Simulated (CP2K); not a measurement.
**[SF3]+ (SMILES F[S+](F)F) at PBE/TZV2P-MOLOPT-PBE-GTH (core potential)**

Aim: the vertical electron affinity of [SF3]+ at PBE/TZV2P-MOLOPT-PBE-GTH (core potential), from 2 runs. 

Program for the calculation: CP2K 2026.2.

**1. The structure to begin with**

[SF3]+ has 4 atoms, charge +1, and is taken as a singlet. As SMILES, `F[S+](F)F`. Geometry: relaxed at PBE0-D4/def2-TZVP.

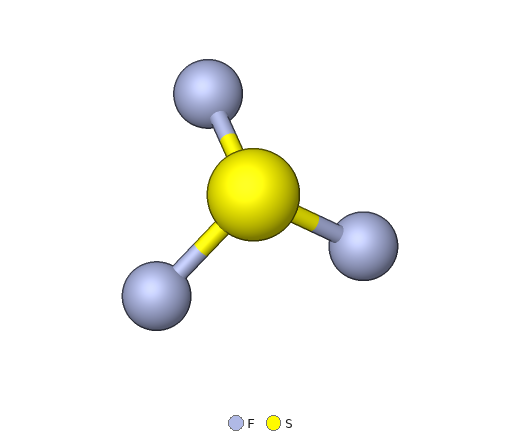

The structure, seen from a chosen angle (fluorine light blue, sulfur yellow).

**2. A single-point energy at PBE/TZV2P-MOLOPT-PBE-GTH (core potential)**

mol.inp reads:

```
&GLOBAL
  PROJECT_NAME mol
  RUN_TYPE ENERGY
  PRINT_LEVEL MEDIUM
&END GLOBAL

&FORCE_EVAL
  METHOD QS
  &DFT
    BASIS_SET_FILE_NAME BASIS_MOLOPT_UZH
    POTENTIAL_FILE_NAME POTENTIAL_UZH
    CHARGE 1
    &QS
      METHOD GPW
      EPS_DEFAULT 1.0E-10
    &END QS
    &MGRID
      CUTOFF 400
      REL_CUTOFF 50
      NGRIDS 4
    &END MGRID
    &POISSON
      PERIODIC NONE
      POISSON_SOLVER MULTIPOLE
    &END POISSON
    &SCF
      SCF_GUESS ATOMIC
      EPS_SCF 1.0E-06
      MAX_SCF 50
      &OT
        MINIMIZER DIIS
        PRECONDITIONER FULL_SINGLE_INVERSE
      &END OT
      &OUTER_SCF
        EPS_SCF 1.0E-06
        MAX_SCF 5
      &END OUTER_SCF
    &END SCF
    &XC
      &XC_FUNCTIONAL PBE
      &END XC_FUNCTIONAL
    &END XC
    &PRINT
      &MOMENTS
        PERIODIC F
        REFERENCE COM
        MAX_MOMENT 1
      &END MOMENTS
      &MO_CUBES
        NLUMO 3
        NHOMO -1
        WRITE_CUBE F
      &END MO_CUBES
      &HIRSHFELD OFF
      &END HIRSHFELD
    &END PRINT
  &END DFT
  &SUBSYS
    &CELL
      ABC 8.2 9.3 8.8
      PERIODIC NONE
    &END CELL
    &COORD
      F      0.623020     0.191030     1.167760
      S      0.432770    -0.058560    -0.301740
      F     -0.545420    -1.197460    -0.238600
      F     -0.510370     1.064990    -0.627420
    &END COORD
    &TOPOLOGY
      &CENTER_COORDINATES
      &END CENTER_COORDINATES
    &END TOPOLOGY
    &KIND F
      BASIS_SET TZV2P-MOLOPT-PBE-GTH-q7
      POTENTIAL GTH-PBE-q7
    &END KIND
    &KIND S
      BASIS_SET TZV2P-MOLOPT-PBE-GTH-q6
      POTENTIAL GTH-PBE-q6
    &END KIND
  &END SUBSYS
&END FORCE_EVAL
```

Command:

```console
OMP_NUM_THREADS=1 cp2k.psmp mol.inp > mol.out
```

What it wrote:

```text
CP2K| version string:                                       CP2K version 2026.2
[...]
 GLOBAL| Method name                                                        CP2K
[...]
 GLOBAL| Run type                                                         ENERGY
[...]
 DFT| Spin restricted Kohn-Sham (RKS) calculation                            RKS
 DFT| Multiplicity                                                             1
[...]
 DFT| Charge                                                                   1
[...]
 FUNCTIONAL| PBE:
 QS| Method:                                                                 GPW
[...]
 QS| Density cutoff [a.u.]:                                                200.0
[...]
 QS| Relative density cutoff [a.u.]:                                        25.0
[...]
                             - Atoms:                                          4
[...]
                             - Spherical basis functions:                    116
[...]
 Number of electrons:                                                         26
[...]
     1 OT DIIS     0.80E-01    0.6     0.15405978       -79.6089952528 -7.96E+01
[...]
    45 OT DIIS     0.80E-01    0.7     0.00000085       -82.5732075795 -1.79E-10
  *** SCF run converged in    45 steps ***
[...]
  Overlap energy of the core charge distribution:               0.00000007830343
  Self energy of the core charge distribution:               -217.23277277652096
  Core Hamiltonian energy:                                     59.52758401852652
  Hartree energy:                                              91.10953556464538
  Exchange-correlation energy:                                -15.97755446448666
  Total energy:                                               -82.57320757953229
[...]
                     Mulliken Population Analysis
 #  Atom  Element  Kind  Atomic population                           Net charge
       1     F        1          7.030818                             -0.030818
       2     S        2          4.907710                              1.092290
       3     F        1          7.030647                             -0.030647
       4     F        1          7.030826                             -0.030826
 # Total charge                             26.000000                  1.000000
[...]
  Dipole moment [Debye]
    X=  0.1243580E+01 Y= -0.1673638E+00 Z= -0.8654409E+00  Total=      1.5242994
[...]
 HOMO - LUMO gap [eV] :    7.363773
 ENERGY| Total FORCE_EVAL ( QS ) energy [hartree]            -82.573207579532294
[...]
```

Run time: 32 s. Hardware: 1 thread of Arm Neoverse V2, shared host; peak memory 0.58 GiB.

**3. Doublet neutral SF3 at the same level**

molecule.inp reads:

```
&GLOBAL
    PROJECT_NAME molecule
    RUN_TYPE ENERGY
    PRINT_LEVEL MEDIUM
&END GLOBAL
&FORCE_EVAL
    METHOD Quickstep
    &DFT
        BASIS_SET_FILE_NAME BASIS_MOLOPT_UZH
        POTENTIAL_FILE_NAME POTENTIAL_UZH
        CHARGE 0
        MULTIPLICITY 2
        UKS T
        &QS
            METHOD GPW
            EPS_DEFAULT 1.0E-10
        &END QS
        &MGRID
            CUTOFF 400
            REL_CUTOFF 50
            NGRIDS 4
        &END MGRID
        &POISSON
            PERIODIC NONE
            POISSON_SOLVER MULTIPOLE
        &END POISSON
        &SCF
            SCF_GUESS ATOMIC
            EPS_SCF 1.0E-05
            MAX_SCF 40
            &OT ON
                MINIMIZER DIIS
                PRECONDITIONER FULL_ALL
            &END OT
            &OUTER_SCF
                EPS_SCF 1.0E-05
                MAX_SCF 2
            &END OUTER_SCF
        &END SCF
        &XC
            &XC_FUNCTIONAL PBE
            &END XC_FUNCTIONAL
        &END XC
        &PRINT
            &MOMENTS
                PERIODIC F
                REFERENCE COM
                MAX_MOMENT 1
            &END MOMENTS
            &MO_CUBES
                NLUMO 2
                NHOMO -1
                WRITE_CUBE F
            &END MO_CUBES
            &HIRSHFELD OFF
            &END HIRSHFELD
        &END PRINT
    &END DFT
    &SUBSYS
        &CELL
            ABC [angstrom] 8.2 9.3 8.8
            PERIODIC NONE
        &END CELL
        &COORD
            F      4.684220     4.907265     5.297590
            S      4.493970     4.657675     3.828090
            F      3.515780     3.518775     3.891230
            F      3.550830     5.781225     3.502410
        &END COORD
        &KIND F
            BASIS_SET TZV2P-MOLOPT-PBE-GTH-q7
            POTENTIAL GTH-PBE-q7
        &END KIND
        &KIND S
            BASIS_SET TZV2P-MOLOPT-PBE-GTH-q6
            POTENTIAL GTH-PBE-q6
        &END KIND
    &END SUBSYS
&END FORCE_EVAL
```

Command:

```console
OMP_NUM_THREADS=1 cp2k.psmp -i molecule.inp -o molecule.out
```

What it wrote, cut to the lines that bear on the results:

```text
CP2K| version string:                                       CP2K version 2026.2
[...]
 GLOBAL| Method name                                                        CP2K
[...]
 GLOBAL| Run type                                                         ENERGY
[...]
 DFT| Spin unrestricted (spin-polarized) Kohn-Sham calculation               UKS
 DFT| Multiplicity                                                             2
[...]
 DFT| Charge                                                                   0
[...]
 FUNCTIONAL| PBE:
 QS| Method:                                                                 GPW
[...]
 QS| Density cutoff [a.u.]:                                                200.0
[...]
 QS| Relative density cutoff [a.u.]:                                        25.0
[...]
                             - Atoms:                                          4
[...]
                             - Spherical basis functions:                    116
[...]
 Number of electrons:                                                         14
[...]
     1 OT DIIS     0.15E+00    1.0     0.07006392       -80.3001276709 -8.03E+01
[...]
    37 OT DIIS     0.15E+00    1.2     0.00000931       -82.7969738877 -1.15E-06
  *** SCF run converged in    37 steps ***
[...]
  Overlap energy of the core charge distribution:               0.00000007830343
  Self energy of the core charge distribution:               -217.23277277652096
  Core Hamiltonian energy:                                     60.41633895747162
  Hartree energy:                                              90.40353575989511
  Exchange-correlation energy:                                -16.38407590687284
  Total energy:                                               -82.79697388772365
[...]
                     Mulliken Population Analysis
 #  Atom  Element  Kind  Atomic population (alpha,beta) Net charge  Spin moment
       1     F        1         3.517680     3.540713    -0.058392    -0.023033
       2     S        2         3.405120     2.363360     0.231520     1.041760
       3     F        1         3.519005     3.541177    -0.060183    -0.022172
       4     F        1         3.558195     3.554750    -0.112945     0.003445
[...]
  Dipole moment [Debye]
    X= -0.1867371E+00 Y= -0.1480107E+00 Z=  0.3089764E+00  Total=      0.3901850
[...]
 HOMO - LUMO gap [eV] :    7.023784
 ENERGY| Total FORCE_EVAL ( QS ) energy [hartree]            -82.796973887723652
[...]
```

Wall time 54 s (1 thread of Arm Neoverse V2, shared host); peak memory 0.73 GiB.

**4. Outcome**

Level: PBE/TZV2P-MOLOPT-PBE-GTH (core potential).

| quantity | value |
| --- | --- |
| singlet [SF3]+: total energy | -82.57321 Eh |
| singlet [SF3]+: HOMO energy | -17.44 eV |
| singlet [SF3]+: LUMO energy | -10.08 eV |
| singlet [SF3]+: HOMO–LUMO gap | 7.36 eV |
| doublet neutral SF3: total energy | -82.79697 Eh |
| doublet neutral SF3: dipole moment | 0.39 D |
| doublet neutral SF3: HOMO energy (highest over α and β) | -2.08 eV |
| doublet neutral SF3: LUMO energy (lowest over α and β) | -1.86 eV |
| doublet neutral SF3: ⟨S²⟩ | 0.755 |
| vertical electron affinity (to the doublet neutral) | 6.089 eV |

**Reading.** At fixed nuclei the extra electron is bound by 6.09 eV (140 kcal/mol).
